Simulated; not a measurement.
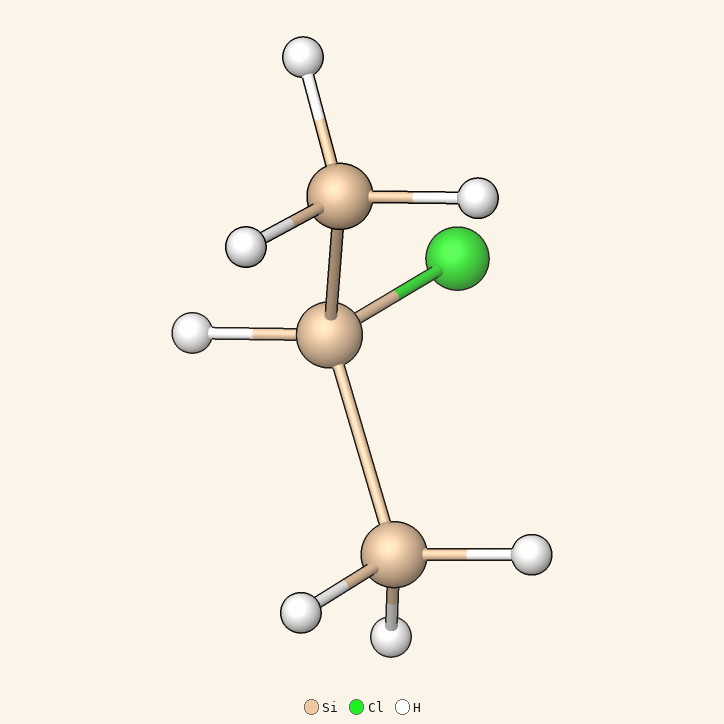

(Drawn from a calculation with the program.)

Rendered structure (ball-and-stick style).

Give the formula.

Answer. ClH7Si3, 11 atoms: 1 chlorine, 7 hydrogen and 3 silicon.

Which point group does it belong to?

Answer. Cs.

How many sets of symmetry-equivalent atoms are there?

Answer. 7: 1 Si, 2 Si, 1 Cl, 1 H, 2 H, 2 H, 2 H.

Cost: the PBE0-D4/def2-TZVP relaxation behind this (11 atoms in its input) took 81 s of wall time on one NVIDIA H100 GPU, with 5 threads of AMD EPYC 7R13. The host and GPU were shared with other jobs. The program was a development build.
